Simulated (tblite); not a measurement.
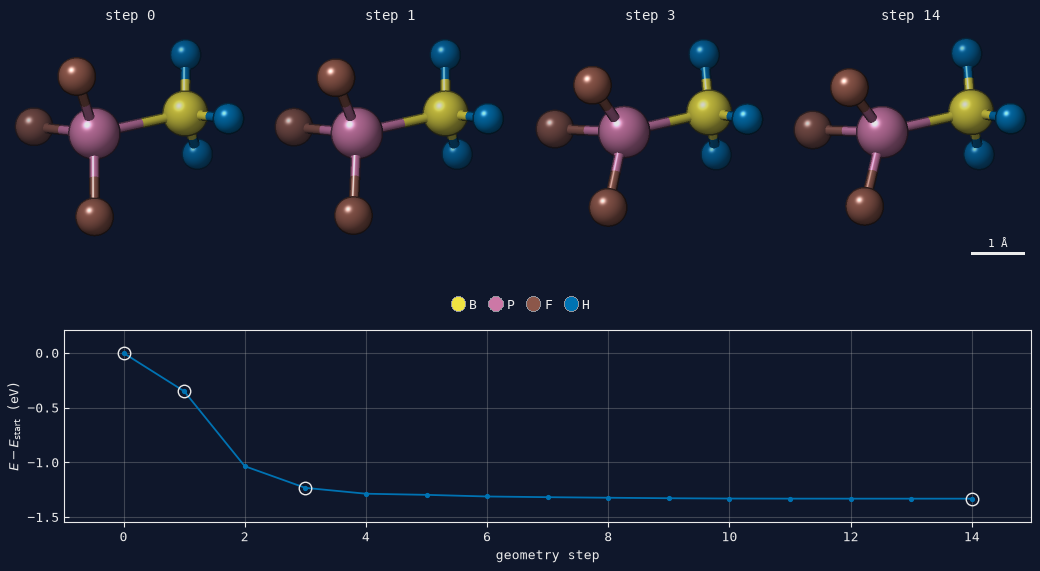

Frames of a relaxation of BPH3F3, marked on the history of the run. The picture is a ball-and-stick view, seen at a tilt.

The calculation used tblite, GFN2-xTB geometry optimisation, gas phase. 

What happens along the run?

Answer. The energy falls by 1.331 eV in 14 geometry steps. The largest moves after the best rigid fit, 0.27 Å, are those of F atoms. By element the largest moves are F 0.27 Å, P 0.16 Å, B 0.12 Å, H 0.04 Å. Among the contacts that change: F–P 1.689 → 1.585 Å, F–P 1.664 → 1.585 Å, B–P 1.908 → 1.870 Å, B–H 1.190 → 1.181 Å. Among the angles between lasting bonds that change: F–P–F 110.2° → 94.7°, F–P–F 109.5° → 94.7°, B–P–F 109.1° → 121.8°. Cost: 0.05 s on 1 thread of Arm Neoverse V1, on a shared host. From step 0 to 1: the P atom moves most (0.05 Å), energy −0.349 eV. From step 1 to 3: F atoms move most (0.19 Å), energy −0.883 eV. From step 3 to 14: F atoms move most (0.07 Å), energy −0.099 eV.

```
step  E − E(0), eV
   0        0.0000
   1       -0.3491
   2       -1.0340
   3       -1.2320
   4       -1.2856
   5       -1.2959
   6       -1.3110
   7       -1.3172
   8       -1.3223
   9       -1.3269
  10       -1.3297
  11       -1.3306
  12       -1.3308
  13       -1.3309
  14       -1.3309
```
